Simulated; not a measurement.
CH8OSi: several calculations on one system

## 1. Relaxation

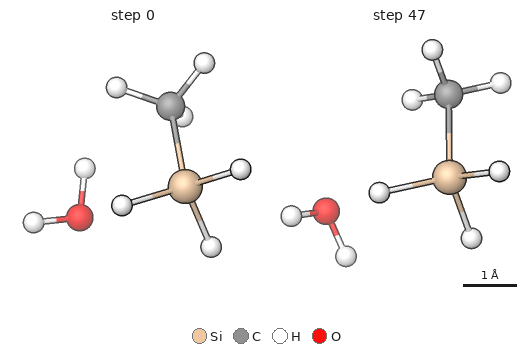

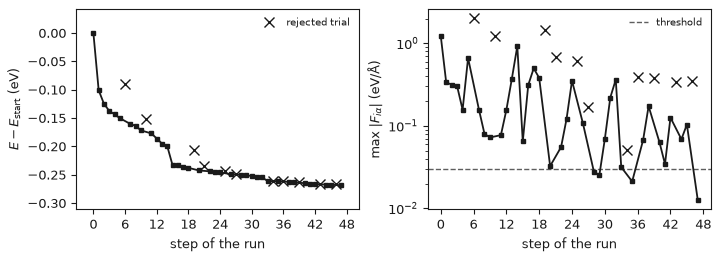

First and last geometry of a relaxation of CH8OSi, with the history of the run. A ball-and-stick model, seen from a free direction.

The run was meant to prepare an end point of a later path (reaction) calculation, from a guessed geometry; whether the relaxed structure still is that end point isn't judged here.

Method: RHF/def2-SVP. Settings: no spin polarisation; force threshold 0.03 eV/Å; at most 50 steps.

Did the run converge, and what did it change?

It converged. The largest move after the best rigid fit is that of an H atom, 1.54 Å. Largest moves by element: H 1.54 Å, O 0.55 Å, C 0.34 Å, Si 0.19 Å. Among the contacts that change: H–O 0.967 → 0.946 Å, H–Si 1.477 → 1.485 Å, C–H 1.095 → 1.090 Å. Bond angles that change, for instance: C–Si–H 107.7° → 110.7°, H–Si–H 110.9° → 108.2°. Among other motions, groups turn about C–Si by about 60°. Over 36 accepted moves (47 points after the start) the energy falls by 0.268 eV. The largest force component goes from 1.2 to 0.013 eV/Å. The line search rejected the trial steps at points 6, 10, 19, 21, 25, 27, 34, 36 and more of the run, counted from 0. The forces were under the threshold at step 28 (counted from 0), but the run went on from there. The run took 39 s on 1 thread of Intel(R) Xeon(R) 6975P-C (Granite Rapids), on a shared host, peak memory 0.15 GiB.

```csv
step,"E − E(0), eV","largest force component, eV/Å",note
0,0.0000,1.2422,
1,-0.1009,0.3366,
2,-0.1247,0.3161,
3,-0.1372,0.3022,
4,-0.1433,0.1568,
5,-0.1500,0.6639,
6,-0.0897,2.0366,rejected
7,-0.1603,0.1560,
8,-0.1637,0.0801,
9,-0.1716,0.0723,
10,-0.1509,1.2386,rejected
12,-0.1859,0.1556,
14,-0.1998,0.9255,
16,-0.2335,0.3126,
18,-0.2376,0.3811,
20,-0.2423,0.0325,
22,-0.2438,0.0552,
24,-0.2457,0.3525,
26,-0.2488,0.1071,
28,-0.2499,0.0279,
29,-0.2508,0.0253,
31,-0.2536,0.2204,
33,-0.2611,0.0316,
35,-0.2612,0.0212,
37,-0.2625,0.0673,
39,-0.2631,0.3786,rejected
41,-0.2655,0.0344,
43,-0.2659,0.3445,rejected
45,-0.2676,0.1037,
47,-0.2682,0.0125,
```

Limits of the set-up: Hartree-Fock leaves out electron correlation.

## 2. Relaxation

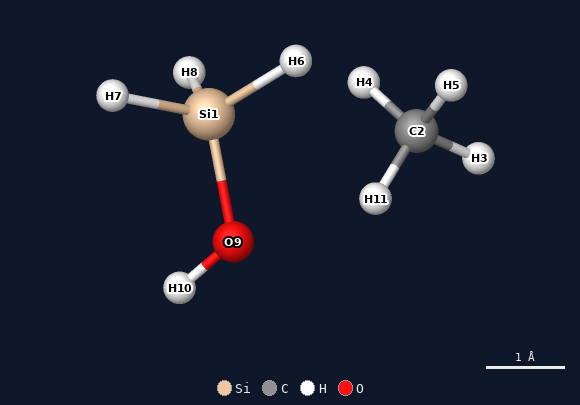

This is the input geometry for a relaxation of CH₈OSi. A ball-and-stick model, seen at a tilt.

The run was meant to prepare an end point of a later path (reaction) calculation, from a guessed geometry; whether the relaxed structure still is that end point isn't judged here.

Computed with RHF/def2-SVP.

The input:
```yaml
crystal:
  periodic: [false, false, false]
  atoms:
    - { symbol: Si, position_ang: [-0.409565, 0.285379, -0.394365] }
    - { symbol: C, position_ang: [-0.131553, -0.241511, 2.643288] }
    - { symbol: H, position_ang: [-0.333294, -0.557886, 3.66836] }
    - { symbol: H, position_ang: [0.341842, -1.066858, 2.11626] }
    - { symbol: H, position_ang: [0.540895, 0.614014, 2.669136] }
    - { symbol: H, position_ang: [0.486325, 1.229132, 0.283435] }
    - { symbol: H, position_ang: [-0.399465, 0.584225, -1.85134] }
    - { symbol: H, position_ang: [0.048661, -1.111138, -0.243232] }
    - { symbol: O, position_ang: [-1.956582, 0.506497, 0.187303] }
    - { symbol: H, position_ang: [-2.6735, 0.074105, -0.251889] }
    - { symbol: H, position_ang: [-1.078263, 0.036041, 2.165346] }
basis:
  gaussian: { orbitals: def2-SVP }
hamiltonian:
  xc: hf
relax:
  f_tol: 0.03
  max_steps: 50
```

Run as
```bash
dft run input.yaml --threads 1 --pin off --max-ram 2048MiB --backend cpu --events-out ev --progress --plain --runs-dir out
```

**What does the optimiser find from here?**

The atom that moves furthest after the best rigid fit is H6 (1.34 Å). By element the largest moves are H 1.34 Å, Si 0.90 Å, C 0.82 Å, O 0.45 Å. Near-neighbour distances that change, for instance: Si1–O9 1.667 → 1.652 Å, C2–H11 1.096 → 1.089 Å, Si1–H6 1.467 → 1.474 Å, Si1–H7 1.487 → 1.482 Å. Among the angles between lasting bonds that change: H7–Si1–O9 108.7° → 111.2°, Si1–O9–H10 118.7° → 120.8°. The energy falls by 0.287 eV in 18 accepted moves (21 points after the start). The largest force component goes from 0.66 to 0.016 eV/Å. The line search rejected the trial steps at points 3, 8, 17 of the run, counted from 0. The forces were under the threshold at step 7 (counted from 0), but the run went on from there.

Step by step:

| step | E − E(0), eV | largest force component, eV/Å | note |
| --- | --- | --- | --- |
| 0 | 0.0000 | 0.6575 |  |
| 1 | -0.2009 | 0.2832 |  |
| 2 | -0.2512 | 0.1536 |  |
| 3 | -0.2507 | 0.4215 | rejected |
| 4 | -0.2608 | 0.1841 |  |
| 5 | -0.2634 | 0.2178 |  |
| 6 | -0.2714 | 0.0792 |  |
| 7 | -0.2738 | 0.0226 |  |
| 8 | -0.2698 | 0.4130 | rejected |
| 9 | -0.2764 | 0.0611 |  |
| 10 | -0.2774 | 0.1835 |  |
| 11 | -0.2793 | 0.1148 |  |
| 12 | -0.2810 | 0.0503 |  |
| 13 | -0.2824 | 0.1154 |  |
| 14 | -0.2837 | 0.0614 |  |
| 15 | -0.2845 | 0.0136 |  |
| 16 | -0.2855 | 0.0189 |  |
| 17 | -0.2833 | 0.1775 | rejected |
| 18 | -0.2862 | 0.0390 |  |
| 19 | -0.2864 | 0.0661 |  |
| 20 | -0.2869 | 0.0370 |  |
| 21 | -0.2871 | 0.0160 |  |

The structure at the end:

```xyz
11

Si   -0.4841    0.4726   -1.2760
C    -0.1486   -0.4060    3.4485
H    -0.9568   -0.5899    4.1570
H     0.4073   -1.3299    3.2866
H     0.5216    0.3515    3.8550
H     0.5340    1.5096   -1.0308
H    -1.1155    0.6902   -2.5991
H     0.1528   -0.8660   -1.2914
O    -1.5946    0.5894   -0.0580
H    -2.3180   -0.0141   -0.0032
H    -0.5625   -0.0555    2.5037
```

The end point in the same view:

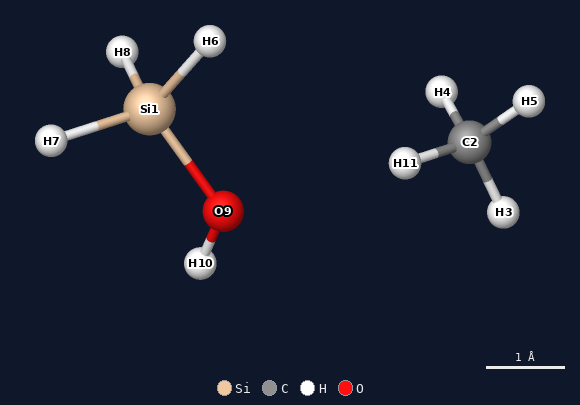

Limits of the set-up: the start holds two separate molecules, 2.2 Å apart at their closest, whose relative position is a soft coordinate and is computed without a dispersion correction; Hartree-Fock leaves out electron correlation.

## 3. Path

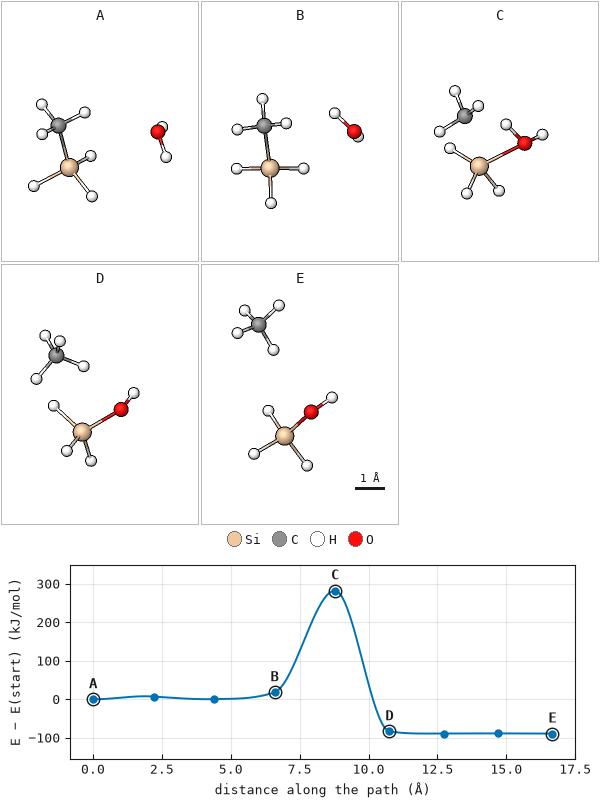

A nudged-elastic-band calculation for CH8OSi, made up at the start of CH$_{6}$Si and H₂O. Images are numbered from 0 (start) to 8 (end). Frames A to E are images 0, 3, 4, 5, 8. A ball-and-stick model, seen at a tilt.

All numbers below come from an electronic-structure code, RHF/def2-SVP. Run with 7 movable images; climbing image; force threshold 0.05 eV/Å; iteration limit 60; starting path through a guess of the saddle point.

What happens along the path, and what is the barrier?

Answer. The energy climbs by 282.6 kJ/mol to image 4 and then falls by 371.7 kJ/mol, so the end point sits at −89.1 kJ/mol. The path has more than one stage, and so few images may leave a stage unresolved. Breaking: H–O (0.95 → 2.84 Å), C–Si (1.88 → 4.82 Å). Forming: C–H (3.87 → 1.09 Å), O–Si (3.45 → 1.65 Å). The band converged in 48 iterations. The largest component of the band force went from 50 to 0.036 eV/Å. The climbing image converged on the top of the path. Its vibrational analysis gives one imaginary mode (1364i cm⁻¹), as a transition state must have.

Limits of the set-up: the start holds two separate molecules, 2.8 Å apart at their closest, whose relative position is a soft coordinate and is computed without a dispersion correction; Hartree-Fock leaves out electron correlation.

Cost: 3.9 min on 1 thread of Intel(R) Xeon(R) 6975P-C (Granite Rapids), on a shared host, peak memory 0.16 GiB.
